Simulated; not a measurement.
# States layer by layer in F/Ni(100)

The density of states of F/Ni(100), projected onto the atoms of each layer (PBE, 6 × 6 k-points in the plane). Symbols along the top name the layers, the dashed line is the Fermi level. The brightest or darkest 1 % of values share one colour.

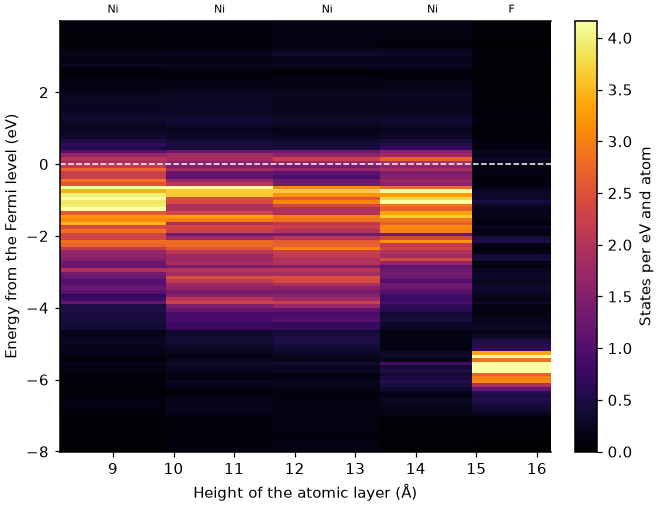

The filled F states in this window gather around −5.6 eV: 75 % of them lie within 0.75 eV of it. Within 1 eV of the Fermi level the Ni layer at 9.0 Å has the most states, 2.00 per eV and atom, and the F layer at 15.6 Å the fewest, 0.16. There is one F atom to 12.4 Å² of surface. F sits on the upper face alone, in hollows; whether it would rather sit elsewhere isn't told here. The lower face is bare.

Unless a measurement is named, the values are calculated.

Measured cost: 13 min on 4 threads of Arm Neoverse V1, shared host (relaxation of atoms and DOS, PBE, spin-polarised, Ni8F, 18 atoms, k-mesh 6×6×1, cutoff 420 eV).
